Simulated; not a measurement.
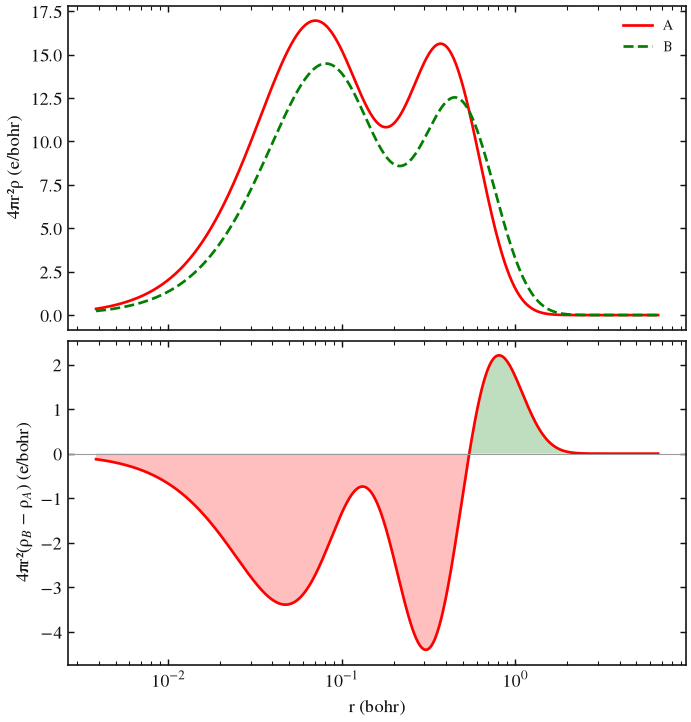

Two nuclei with the same 10 electrons, [Ne], were computed: Al³⁺; P⁵⁺. The calculation used the in-house radial solver at this level: non-relativistic Kohn-Sham, LDA (Slater exchange, VWN5 correlation), spin-polarised, spherical densities, point nucleus.

The plot shows both radial densities and the radial density of run B less that of run A; on the logarithmic r axis, areas aren't charges.

**Which run is A and which is B? Where does the charge move?**

A is P⁵⁺; B is Al³⁺. B holds 1.3 electrons more than A where the difference is positive (most at r = 0.81 bohr) and 1.3 electrons fewer where it is negative (most at r = 0.30 bohr), with no net change. The larger nuclear charge draws every shell in.

Run times: of two timed runs behind this, the shorter took 2.4 s of wall time and the longer 2.5 s, on one thread (processor not recorded).
